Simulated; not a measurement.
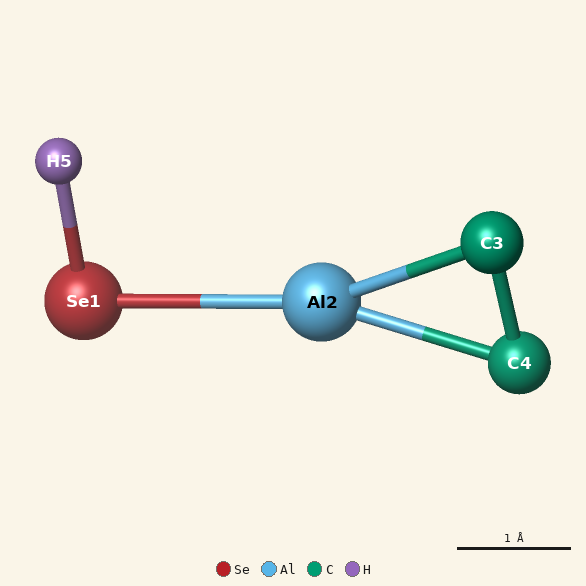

The view is orthographic, and the bar gives the scale. The computed structure is the end point of a PBE0-D4/def2-TZVP optimisation. No frequency run is at hand to confirm it as a minimum.

Write Cartesian coordinates in Å in the frame of the picture: x to the right, y up, z towards the viewer, origin at the mean of the atomic positions.

```xyz
5
C2HAlSe
Se  -1.89  -0.24  -0.92
Al   0.24  -0.25  -0.08
C    1.76   0.28   0.89
C    2.00  -0.79   0.26
H   -2.11   1.01  -0.16
```

Timing: the PBE0-D4/def2-TZVP run behind this (5 atoms in its input) took 13 s of wall time on 2 threads of Intel Xeon Platinum 8559C. The host was shared, so the time is rough. The program was a development build.
